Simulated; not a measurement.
```sh
dft run in.yaml --threads 2 --pin off --events-out ev --progress --plain --max-ram 22528MiB --backend cpu
```

```yaml
crystal:
  periodic: [false, false, false]
  atoms:
    - {symbol: C, position_ang: [-0.515936, 0.634855, 1.364598]}
    - {symbol: Sn, position_ang: [0.603763, -0.159472, -0.250779]}
    - {symbol: O, position_ang: [0.112223, -2.025294, -0.635844]}
    - {symbol: O, position_ang: [0.013601, 0.914196, -1.789990]}
    - {symbol: H, position_ang: [-0.104318, 1.598222, 1.665140]}
    - {symbol: H, position_ang: [-0.488959, -0.051163, 2.210742]}
    - {symbol: H, position_ang: [-1.546659, 0.774024, 1.038751]}
    - {symbol: H, position_ang: [2.304540, -0.222075, -0.158378]}
    - {symbol: H, position_ang: [-0.821128, -2.137056, -0.830301]}
    - {symbol: H, position_ang: [0.442892, 0.673754, -2.613948]}
basis:
  gaussian: {orbitals: def2-TZVPP}
hamiltonian: {xc: pbe, dispersion: d4}
output: {forces: true, orbitals: {seedname: orbitals}}
```

Describe the molecule in this file.

Formula CH6O2Sn. Its SMILES string is `[CH3][SnH]([OH])[OH]`. Coordination: 1 C tetrahedral; 1 Sn tetrahedral; 2 O bent.

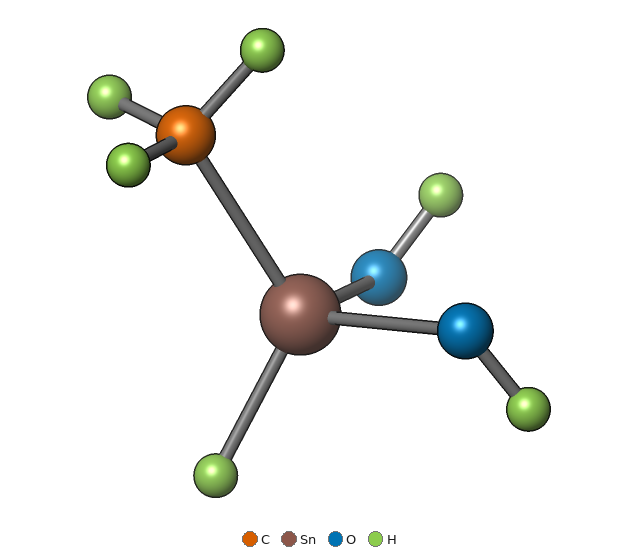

Timing: the PBE-D4/def2-TZVPP single point behind this (10 atoms in its input) took 3.3 s on 2 threads of AMD EPYC 7R13. The host was shared, so the time is rough. The program was a development build.
